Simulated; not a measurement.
**GaP (oS8 Cmcm): the structure under pressure**

The task, for GaP (oS8 Cmcm): follow the structure under pressure.

Method: DFT r2SCAN, scalar-relativistic, plane waves, PAW.

### 1 The starting structure

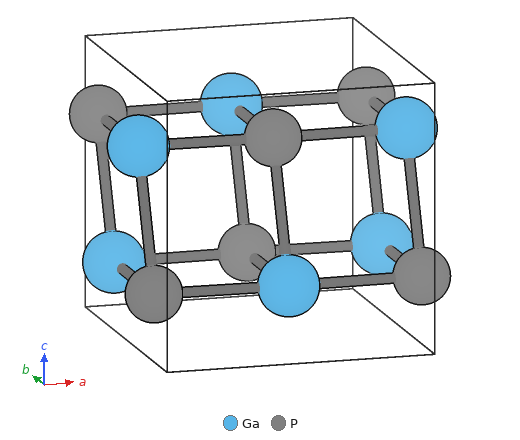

The starting structure, seen slightly off an axis (gallium blue, phosphorus grey). The cell drawn here is the conventional one.

As a file:

```
CELL_PARAMETERS angstrom
2.35000 -2.47500 0.00000
2.35000 2.47500 0.00000
0.00000 0.00000 4.70000
ATOMIC_POSITIONS crystal
Ga 0.35000 0.65000 0.25000
Ga 0.65000 0.35000 0.75000
P 0.84000 0.16000 0.25000
P 0.16000 0.84000 0.75000
```

### 2 Cell and atoms relaxed at 24 GPa

The input, input.yaml:

```yaml
crystal:
  lattice:
    - [2.35, -2.475, 0.0]
    - [2.35, 2.475, 0.0]
    - [0.0, 0.0, 4.7]
  atoms:
    - { symbol: Ga, position: [0.35, 0.65, 0.25] }
    - { symbol: Ga, position: [0.65, 0.35, 0.75] }
    - { symbol: P, position: [0.84, 0.16, 0.25] }
    - { symbol: P, position: [0.16, 0.84, 0.75] }
scf:
  occupations: { method: gaussian, width: 0.1 }
output:
  forces: true
  stress: true
  eigenvalues: true
  write_density: true
  write_potential: true
  elf: true
  volumetric_format: npy
hamiltonian:
  xc: r2scan
basis:
  ecutwfc: 500
kpoints:
  mp_grid: { grid: [14, 14, 12] }
relax:
  f_tol: 0.005
  max_steps: 60
  cell: { stress_tol: 0.05, p_target: 24 }
```

Launch:

```bash
$ dft run input.yaml --threads 4 --pin off --max-ram 10240MiB --backend cpu --events-out ev --progress --plain --runs-dir out
```

The program printed:

```text
Warning: RAYON_NUM_THREADS=4 ignored (pool sized by the plan → 4); use --threads N
Engine: dft, x86_64-unknown-linux-gnu
Pseudopotentials: kind: paw
Pseudopotential: Ga, paw, valence charge 13, recommended cutoff 500 eV (meta_gga), Ga.paw
Pseudopotential: P, paw, valence charge 5, recommended cutoff 500 eV (meta_gga), P.paw
Functional definition: r2SCAN
  parameter k0 = 0.174
  parameter k1 = 0.065
  parameter a1 = 4.9479
  exchange = r2scan_x(k0 = k0, k1 = k1, a1 = a1)
  correlation = r2scan_c
Crystal: 4 atoms, lattice volume = 54.673 Å³
Basis set: ecut = 500 eV, 1401 PW (Γ), exchange–correlation on 100×100×144 points (64 copies of the dense FFT grid, shifted against one another)
Bands: 22, of which v1, the nominal top of the filled ones, is band 18 counted from 1 (17 counted from 0)
Symmetry: 8 space group operations
Space group: Cmcm (ITA 63), of the structure as read, at distance tolerance 3.8e-5 Å
k-points: 399 of 2352
Non-local potential: Ga, projectors of the file, l = 0: 2, l = 1: 2, l = 2: 3, l = 3: 1
Non-local potential: P, projectors of the file, l = 0: 2, l = 1: 2, l = 2: 2
PAW form: soft (Blöchl's): semilocal exchange-correlation on the pseudo side does not see the compensation charge
PAW frozen core: Ga, regenerated for the run's functional (the file was generated under x = pbe(κ = 0.804, μ = 0.2195149727645171), c = pbe(β = 0.06672455060314922))
PAW frozen core: P, regenerated for the run's functional (the file was generated under x = pbe(κ = 0.804, μ = 0.2195149727645171), c = pbe(β = 0.06672455060314922))
PAW one-centre angular grid: Ga, 590 points (default); XC on 160 Gauss nodes
PAW one-centre angular grid: P, 302 points (default); XC on 160 Gauss nodes
Initial density: superposition of atomic densities (neutral atoms: chi_scale 0, normalization atom), corrected by the library's trained network
Initial wavefunctions: pseudopotential atomic-orbital guess
Functional: x = r2scan, c = r2scan; τ floored in thin density (d = 2e-4 eV/Å³)
SCF iter   1: F=—  HF=-9097.757332 eV  |F-HF|=—  |Δ(HF+E_count)|=         —  Δρ=9.78e-3  dr2=3.05e-2  dr2_τ=2.19e-2  ethr=1.77e-3  ⟨swp⟩=6.0  Hψ=42310  notcnv=0
preconditioner: auto → Kerker (q_TF=auto, 2.545 Å⁻¹)  [metal: Δε(μ)=0.005 eV  Ē_g=15.100 eV  σ=0.100 eV  W_gap=0.03  n_scr=16 (ndim 8)  ℏωp=30.1 eV  f_vac=0.000  D(μ)=1.31/eV (n_scr^D=6)]
SCF iter   2: F=—  HF=-9097.868828 eV  |F-HF|=—  |Δ(HF+E_count)|=   1.11e-1  Δρ=3.69e-3  dr2=4.09e-3  dr2_τ=2.53e-4  ethr=8.48e-5  ⟨swp⟩=2.0  Hψ=20719  notcnv=0  defer=29
SCF iter   3: F=—  HF=-9097.869043 eV  |F-HF|=—  |Δ(HF+E_count)|=   2.15e-4  Δρ=2.97e-3  dr2=2.48e-3  dr2_τ=5.41e-5  ethr=1.14e-5  ⟨swp⟩=2.0  Hψ=12762  notcnv=0  defer=29
SCF iter   4: F=—  HF=-9097.869671 eV  |F-HF|=—  |Δ(HF+E_count)|=   6.28e-4  Δρ=3.89e-4  dr2=5.90e-5  dr2_τ=4.14e-6  ethr=6.89e-6  ⟨swp⟩=2.0  Hψ=11905  notcnv=0  defer=29
SCF iter   5: F=—  HF=-9097.869703 eV  |F-HF|=—  |Δ(HF+E_count)|=   3.22e-5  Δρ=1.35e-4  dr2=6.73e-6  dr2_τ=2.99e-7  ethr=1.64e-7  ⟨swp⟩=2.3  Hψ=13194  notcnv=0  defer=29
SCF iter   6: F=—  HF=-9097.869708 eV  |F-HF|=—  |Δ(HF+E_count)|=   4.84e-6  Δρ=2.73e-5  dr2=3.47e-7  dr2_τ=4.45e-9  ethr=1.87e-8  ⟨swp⟩=2.8  Hψ=15894  notcnv=0  defer=29
SCF iter   7: F=-9097.869708 eV  HF=-9097.869708 eV  |F-HF|=4.93e-10  |Δ(HF+E_count)|=   2.84e-7  Δρ=4.98e-6  dr2=1.24e-8  dr2_τ=6.73e-10  ethr=2.78e-10  ⟨swp⟩=9.6  Hψ=65351  notcnv=0
SCF 1 converged in 7 iterations: F = -9097.869708 eV  dr2 = 1.24e-8
relax step   1: F+E_penalty+E_count = -9097.86970831 eV  Δ(F+E_penalty+E_count) = +0.000e0 eV  max|allowed force component| = 3.155e-1 eV/Å  Δτ_max = 0.0000 Å  P = +25.806 GPa  Ω = 54.673 Å³  (7 SCF iters, dr2 threshold 1.00e-7 eV, accepted)
Crystal: 4 atoms, lattice volume = 55.281 Å³
Basis set: ecut = 500 eV, 1421 PW (Γ), exchange–correlation on 100×100×144 points (64 copies of the dense FFT grid, shifted against one another)
Initial density: handed on by an earlier stage of this run
Initial wavefunctions: those handed on with the density
iter 1 solved again at ethr=2.01e-5 eV; its pass at ethr=3.10e-3 eV (dr2=7.23e-3 eV) is discarded
SCF iter   1: F=—  HF=-9097.993387 eV  |F-HF|=—  |Δ(HF+E_count)|=         —  Δρ=5.32e-3  dr2=7.13e-3  dr2_τ=1.96e-2  ethr=2.01e-5  ⟨swp⟩=1.3  Hψ=51148  notcnv=0
preconditioner: auto → Kerker (q_TF=auto, 2.540 Å⁻¹)  [metal: Δε(μ)=0.010 eV  Ē_g=14.954 eV  σ=0.100 eV  W_gap=0.05  n_scr=16 (ndim 8)  ℏωp=30.0 eV  f_vac=0.000  D(μ)=1.10/eV (n_scr^D=6)]
SCF iter   2: F=—  HF=-9098.021832 eV  |F-HF|=—  |Δ(HF+E_count)|=   2.84e-2  Δρ=3.20e-3  dr2=2.29e-3  dr2_τ=3.57e-5  ethr=1.98e-5  ⟨swp⟩=2.2  Hψ=17150  notcnv=0
SCF iter   3: F=—  HF=-9098.022362 eV  |F-HF|=—  |Δ(HF+E_count)|=   5.30e-4  Δρ=9.83e-4  dr2=3.47e-4  dr2_τ=4.06e-6  ethr=6.37e-6  ⟨swp⟩=2.1  Hψ=13551  notcnv=0
SCF iter   4: F=—  HF=-9098.022482 eV  |F-HF|=—  |Δ(HF+E_count)|=   1.20e-4  Δρ=1.76e-4  dr2=1.27e-5  dr2_τ=3.64e-7  ethr=9.63e-7  ⟨swp⟩=2.0  Hψ=11989  notcnv=0
SCF iter   5: F=—  HF=-9098.022490 eV  |F-HF|=—  |Δ(HF+E_count)|=   8.57e-6  Δρ=1.02e-4  dr2=3.27e-6  dr2_τ=7.35e-8  ethr=3.54e-8  ⟨swp⟩=2.0  Hψ=15989  notcnv=0
SCF iter   6: F=-9098.022486 eV  HF=-9098.022486 eV  |F-HF|=3.82e-7  |Δ(HF+E_count)|=   4.11e-6  Δρ=2.77e-5  dr2=2.82e-7  dr2_τ=7.04e-9  ethr=1.11e-9  ⟨swp⟩=7.8  Hψ=70731  notcnv=0
SCF 2 converged in 6 iterations: F = -9098.022486 eV  dr2 = 2.82e-7
relax step   2: F+E_penalty+E_count = -9098.02248646 eV  Δ(F+E_penalty+E_count) = -1.528e-1 eV  max|allowed force component| = 3.001e-1 eV/Å  Δτ_max = 0.0438 Å  P = +24.083 GPa  Ω = 55.281 Å³  energy of the carried Pulay correction = -2.342e-4 eV  (6 SCF iters, dr2 threshold 4.00e-7 eV, accepted)
Crystal: 4 atoms, lattice volume = 55.299 Å³
iter 1 solved again at ethr=2.75e-4 eV; its pass at ethr=3.10e-3 eV (dr2=9.89e-2 eV) is discarded
SCF iter   1: F=—  HF=-9097.690438 eV  |F-HF|=—  |Δ(HF+E_count)|=         —  Δρ=2.11e-2  dr2=1.00e-1  dr2_τ=3.16e-1  ethr=2.75e-4  ⟨swp⟩=1.1  Hψ=55964  notcnv=0
preconditioner: auto → Kerker (q_TF=auto, 2.540 Å⁻¹)  [metal: Δε(μ)=0.004 eV  Ē_g=15.097 eV  σ=0.100 eV  W_gap=0.02  n_scr=16 (ndim 8)  ℏωp=30.0 eV  f_vac=0.000  D(μ)=1.04/eV (n_scr^D=6)]
SCF iter   2: F=—  HF=-9098.035349 eV  |F-HF|=—  |Δ(HF+E_count)|=   3.45e-1  Δρ=1.26e-2  dr2=3.58e-2  dr2_τ=5.32e-4  ethr=2.75e-4  ⟨swp⟩=3.6  Hψ=18536  notcnv=0
SCF iter   3: F=—  HF=-9098.045934 eV  |F-HF|=—  |Δ(HF+E_count)|=   1.06e-2  Δρ=3.15e-3  dr2=3.75e-3  dr2_τ=6.29e-5  ethr=9.95e-5  ⟨swp⟩=2.9  Hψ=17520  notcnv=0  defer=2
SCF iter   4: F=—  HF=-9098.047713 eV  |F-HF|=—  |Δ(HF+E_count)|=   1.78e-3  Δρ=1.18e-3  dr2=4.61e-4  dr2_τ=8.61e-6  ethr=1.04e-5  ⟨swp⟩=2.0  Hψ=15968  notcnv=0  defer=2
SCF iter   5: F=—  HF=-9098.047322 eV  |F-HF|=—  |Δ(HF+E_count)|=   3.91e-4  Δρ=4.74e-4  dr2=8.56e-5  dr2_τ=1.39e-6  ethr=1.28e-6  ⟨swp⟩=2.0  Hψ=16000  notcnv=0  defer=2
SCF iter   6: F=—  HF=-9098.047366 eV  |F-HF|=—  |Δ(HF+E_count)|=   4.38e-5  Δρ=1.18e-4  dr2=6.61e-6  dr2_τ=1.02e-7  ethr=2.38e-7  ⟨swp⟩=2.0  Hψ=15986  notcnv=0  defer=2
SCF iter   7: F=—  HF=-9098.047371 eV  |F-HF|=—  |Δ(HF+E_count)|=   4.85e-6  Δρ=4.10e-5  dr2=8.17e-7  dr2_τ=7.00e-9  ethr=1.83e-8  ⟨swp⟩=2.0  Hψ=12147  notcnv=0  defer=2
SCF iter   8: F=-9098.047371 eV  HF=-9098.047371 eV  |F-HF|=2.53e-9  |Δ(HF+E_count)|=   3.78e-7  Δρ=1.44e-5  dr2=1.16e-7  dr2_τ=8.01e-10  ethr=1.11e-9  ⟨swp⟩=11.1  Hψ=76267  notcnv=0
SCF 3 converged in 8 iterations: F = -9098.047371 eV  dr2 = 1.16e-7
relax step   3: F+E_penalty+E_count = -9098.04737119 eV  Δ(F+E_penalty+E_count) = -2.488e-2 eV  max|allowed force component| = 3.686e-1 eV/Å  Δτ_max = 0.1954 Å  P = +28.102 GPa  Ω = 55.299 Å³  energy of the carried Pulay correction = -2.411e-4 eV  (8 SCF iters, dr2 threshold 4.00e-7 eV, accepted)
[... 12 lines left out ...]
relax step   4: F+E_penalty+E_count = -9098.21266904 eV  Δ(F+E_penalty+E_count) = -1.653e-1 eV  max|allowed force component| = 7.562e-2 eV/Å  Δτ_max = 0.0648 Å  P = +23.709 GPa  Ω = 56.041 Å³  energy of the carried Pulay correction = -5.233e-4 eV  (7 SCF iters, dr2 threshold 4.00e-7 eV, accepted)
[... 11 lines left out ...]
relax step   5: F+E_penalty+E_count = -9098.25915908 eV  Δ(F+E_penalty+E_count) = -4.649e-2 eV  max|allowed force component| = 8.025e-2 eV/Å  Δτ_max = 0.0847 Å  P = +23.757 GPa  Ω = 56.324 Å³  energy of the carried Pulay correction = -6.303e-4 eV  (7 SCF iters, dr2 threshold 4.00e-7 eV, accepted)
[... 11 lines left out ...]
relax step   6: F+E_penalty+E_count = -9098.23245247 eV  Δ(F+E_penalty+E_count) = +2.671e-2 eV  max|allowed force component| = 7.489e-3 eV/Å  Δτ_max = 0.0207 Å  P = +24.473 GPa  Ω = 56.123 Å³  energy of the carried Pulay correction = -5.544e-4 eV  (6 SCF iters, dr2 threshold 4.00e-7 eV, accepted)
[... 9 lines left out ...]
relax step   7: F+E_penalty+E_count = -9098.25199770 eV  Δ(F+E_penalty+E_count) = -1.955e-2 eV  max|allowed force component| = 1.045e-3 eV/Å  Δτ_max = 0.0026 Å  P = +23.978 GPa  Ω = 56.252 Å³  energy of the carried Pulay correction = -6.030e-4 eV  (4 SCF iters, dr2 threshold 4.00e-7 eV, accepted)
Basis set: ecut = 500 eV, 1457 PW (Γ), exchange–correlation on 108×108×144 points (64 copies of the dense FFT grid, shifted against one another)
Initial wavefunctions: pseudopotential atomic-orbital guess (no wavefunctions were taken with the density)
iter 1 solved again at ethr=4.74e-8 eV; its pass at ethr=3.10e-3 eV (dr2=1.71e-5 eV) is discarded
SCF iter   1: F=—  HF=-9098.252593 eV  |F-HF|=—  |Δ(HF+E_count)|=         —  Δρ=1.82e-4  dr2=1.37e-6  dr2_τ=6.00e-7  ethr=4.74e-8  ⟨swp⟩=3.4  Hψ=69681  notcnv=0
preconditioner: auto → Kerker (q_TF=auto, 2.533 Å⁻¹)  [metal: Δε(μ)=0.009 eV  Ē_g=14.958 eV  σ=0.100 eV  W_gap=0.05  n_scr=14 (ndim 8)  ℏωp=29.7 eV  f_vac=0.000  D(μ)=1.30/eV (n_scr^D=6)]
SCF iter   2: F=—  HF=-9098.252670 eV  |F-HF|=—  |Δ(HF+E_count)|=   7.73e-5  Δρ=9.48e-5  dr2=5.38e-7  dr2_τ=8.25e-7  ethr=3.79e-9  ⟨swp⟩=2.1  Hψ=11752  notcnv=0
SCF iter   3: F=—  HF=-9098.252698 eV  |F-HF|=—  |Δ(HF+E_count)|=   2.75e-5  Δρ=5.48e-6  dr2=1.03e-8  dr2_τ=1.75e-9  ethr=1.50e-9  ⟨swp⟩=2.6  Hψ=14749  notcnv=0
SCF iter   4: F=—  HF=-9098.252698 eV  |F-HF|=—  |Δ(HF+E_count)|=   2.07e-8  Δρ=4.60e-6  dr2=3.95e-9  dr2_τ=1.23e-9  ethr=2.86e-11  ⟨swp⟩=2.0  Hψ=15987  notcnv=0
SCF iter   5: F=—  HF=-9098.252698 eV  |F-HF|=—  |Δ(HF+E_count)|=   3.59e-8  Δρ=1.48e-6  dr2=4.41e-10  dr2_τ=8.01e-11  ethr=1.10e-11  ⟨swp⟩=2.0  Hψ=15940  notcnv=0
SCF iter   6: F=—  HF=-9098.252698 eV  |F-HF|=—  |Δ(HF+E_count)|=   2.49e-9  Δρ=5.33e-7  dr2=9.97e-11  dr2_τ=1.45e-12  ethr=1.23e-12  ⟨swp⟩=2.0  Hψ=15837  notcnv=0
SCF iter   7: F=-9098.252698 eV  HF=-9098.252698 eV  |F-HF|=3.64e-12  |Δ(HF+E_count)|=  7.64e-11  Δρ=1.05e-7  dr2=5.60e-12  dr2_τ=5.72e-14  ethr=1.00e-12  ⟨swp⟩=7.3  Hψ=47693  notcnv=0
SCF 8 converged in 7 iterations: F = -9098.252698 eV  dr2 = 5.60e-12
relax step   8: F+E_penalty+E_count = -9098.25269788 eV  Δ(F+E_penalty+E_count) = -7.002e-4 eV  max|allowed force component| = 1.224e-3 eV/Å  Δτ_max = 0.0000 Å  P = +23.985 GPa  Ω = 56.252 Å³  stress off target by 2.94e-2 GPa  SCF on the basis re-selected at this cell (its energy is not comparable with the rows above)  (7 SCF iters)
basis re-selected at this cell: Δ(F+E_penalty+E_count) = -7.002e-4 eV, ΔP = +0.008 GPa vs the last step (what re-selecting the basis moved, of the pressure what is left beyond the Pulay correction that the steps carried, after the strain that the cell walked since its last selection, with what the two solves' SCF thresholds leave and, on support functions, any second-order correction that the steps lacked; it is no measure of the basis error at this ecutwfc). The dense FFT grid was sized anew with the basis: this SCF ran on 27×27×36 points, the steps before it on 25×25×36, so part of this shift can come from that change (see relax.cell in the input reference). This SCF's stress stands 2.94e-2 GPa from its target on what of the cell is left free (relax.cell.stress_tol is 5.00e-2 GPa) and its largest allowed force component is 1.22e-3 eV/Å (relax.f_tol is 5.00e-3 eV/Å): within both
SCF converged after 7 iterations
Free energy (F): -9098.252698 eV
Harris-Foulkes:  -9098.252698 eV  (|F-HF|=3.64e-12)
Internal energy: -9098.246193 eV  (E = F + TS)
E sigma→0 (E₀):  -9098.249445 eV
Entropy (-TS):   -0.006505 eV (-1.626 meV/atom)
Fermi energy:    12.447923 eV
--- Per-component energies (eV) ---
  E_band       = 36.172746
  E_kinetic    = 383.522971
  E_local      = -3681.530034  (includes V_loc(G=0)·N_el)
  E_nonlocal   = 922.453507
  E_hartree    = 1760.817096
  E_xc         = -247.568527
  E_vxc        = -257.797540  (∫ρ·V_xc dr)
  E_paw        = -5159.052426  (= ΣΔE_a)
  E_vpaw       = -864.512548  (= ΣTr[D̂ρ^β])
  E_aug_tail   = -0.000081  (compensation charges beyond the density's cutoff)
  E_vtau       = 12.402289  (kinetic-family band-sum trace: ∫τ·v_τ [+ j·A + Jᵃ·Aᵃ] dr)
  E_ewald      = -3075.400875
  E_core_change = -1.487824  (= ΣΔE_core)
  E_smearing   = -0.006505  (= −TS)
  E_closure    = -0.000000  (closes the sum)
  Σ components = -9098.252698   (vs F -9098.252698, Δ=0.00e0)
--- Forces (eV/Å), atoms counted from 1 ---
  atom   1  Ga     0.00000000    -0.00122427     0.00000000
  atom   2  Ga    -0.00000000     0.00122427    -0.00000000
  atom   3  P      0.00000000    -0.00078024     0.00000000
  atom   4  P      0.00000000     0.00078024    -0.00000000
  max |Σ_I F_I| component: 3.47e-18 eV/Å
--- Stress (GPa, compression-positive) ---
       23.987121       0.000000      -0.000000
        0.000000      23.970615       0.000000
       -0.000000       0.000000      23.998708
  P = ⅓ Tr σ = 23.9855 GPa (239.855 kbar)
--- Band table (eV; the first three rows and the last of 399) ---
  k-point 0: bands = ["-3.6196", "-3.3724", "-3.2084", "-3.1978", "-3.1786", "-3.1727", "-3.1462", "-3.1450", "-3.1326", "-3.0307", "-3.0257", "2.3211", "4.7920", "8.7167", "8.7197", "9.1628", "11.8122", "12.4589", "12.8240", "15.8012", "16.4316", "18.9961"]
  k-point 1: bands = ["-3.6125", "-3.3297", "-3.2084", "-3.1978", "-3.1778", "-3.1753", "-3.1480", "-3.1439", "-3.1300", "-3.0309", "-3.0270", "1.9534", "5.2068", "8.7573", "8.7602", "9.2333", "11.7442", "12.2516", "12.7040", "15.7895", "16.6998", "19.1448"]
  k-point 2: bands = ["-3.5917", "-3.2572", "-3.2079", "-3.1794", "-3.1758", "-3.1531", "-3.1483", "-3.1399", "-3.1226", "-3.0310", "-3.0289", "1.2158", "6.0689", "8.8782", "8.8796", "9.4580", "11.5468", "11.7574", "12.3876", "15.7862", "17.3274", "18.8396"]
  k-point 398: bands = ["-3.5145", "-3.5145", "-3.2231", "-3.2231", "-3.1244", "-3.1244", "-3.1229", "-3.1229", "-3.0246", "-3.0246", "2.4135", "2.4135", "5.5206", "5.5206", "6.2554", "6.2554", "6.3400", "6.3400", "15.9831", "15.9831", "18.1992", "18.1992"]
--- Relaxed structure (7 steps of the walk, 7 accepted, 1 SCFs on fresh bases) ---
  F+E_penalty+E_count = -9098.25269788 eV   max|allowed force component| = 1.224e-3 eV/Å   (the final SCF, on the basis selected at the relaxed cell)
  cell:  # Å, volume = 56.2517 Å³
    - [2.41021852770123, -2.4524829646745046, 1.3716065749455927e-32]
    - [2.41021852770123, 2.4524829646745046, -1.9439973320816004e-32]
    - [-5.723907571360075e-33, -3.1481491642480416e-32, 4.758209689258143]
  atoms:
    - { symbol: Ga, position: [0.2963854546324147, 0.7036145453675853, 0.25] }
    - { symbol: Ga, position: [0.7036145453675853, 0.2963854546324147, 0.75] }
    - { symbol: P, position: [0.7916381483059858, 0.20836185169401428, 0.25] }
    - { symbol: P, position: [0.20836185169401428, 0.7916381483059858, 0.75] }
```

Wall time 2.9 min (4 threads of Intel Xeon at 2.70GHz, shared host); peak memory 0.95 GiB.

Relaxation path:

```csv
step,E - E(step 1) (eV/cell),largest force component (eV/Å),pressure (GPa),volume (Å³)
1,0.0000,0.3155,25.81,54.67
2,-0.1528,0.3001,24.08,55.28
3,-0.1777,0.3686,28.10,55.30
4,-0.3430,0.0756,23.71,56.04
5,-0.3895,0.0802,23.76,56.32
6,-0.3627,0.0075,24.47,56.12
7,-0.3823,0.0010,23.98,56.25
8,-0.3830,0.0012,23.99,56.25
```

Step 1 is the start. Step 8 repeats the geometry before it on a plane-wave basis chosen anew for that cell, so its energy need not be comparable with the rows above.

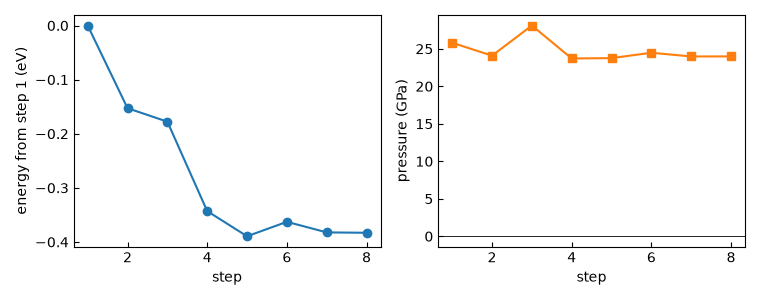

Energy and pressure along the relaxation.

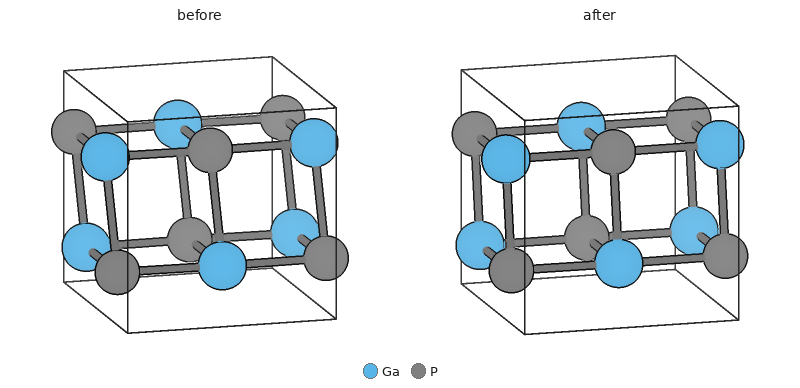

Before and after, at one scale.

Lengths and angles in the start's conventional setting:

«Before» is this run's own start.

|  | before | after | change |
| --- | --- | --- | --- |
| a (Å) | 4.700 | 4.820 | +2.6 % |
| b (Å) | 4.950 | 4.905 | -0.9 % |
| c (Å) | 4.700 | 4.758 | +1.2 % |
| volume (Å³/atom) | 13.67 | 14.06 | +2.9 % |
| shortest distance (Å) | 2.351 | 2.410 | +2.5 % |
| space group (0.01 Å) | Cmcm | Cmcm | same |

Forces and stress were held to the start's 8 operations: a distortion of lower symmetry was not tested.

Axes a, b and c in the maps are those of this run's conventional cell (a, b, c = 4.820, 4.905, 4.758 Å).

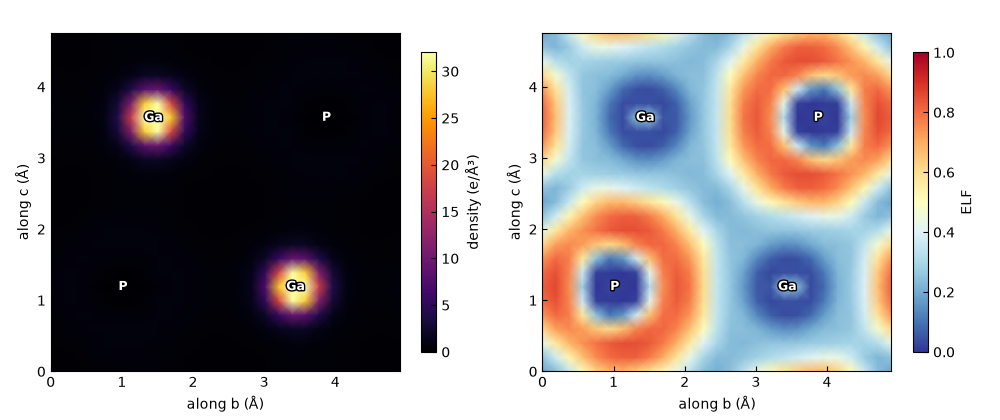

Density (left) and ELF (right) in a lattice plane of the grid's cell (edges 4.90 and 4.76 Å, at 0.000 of the third edge), which holds Ga and P. Only atoms in the plane are labelled; the density scale stops at 32.02 e/Å³. Both are smooth fields of the valence electrons: close to the nuclei they are not physical.

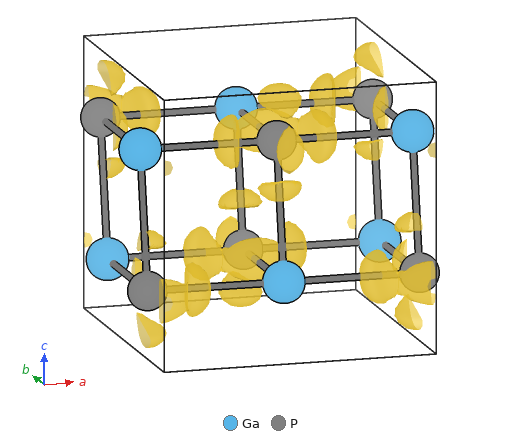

Surface of ELF = 0.81, drawn in one cell.

The highest ELF values outside the cores: 0.87 on the P–Ga line, 0.8 Å from P.

[end of part 1 of 3]
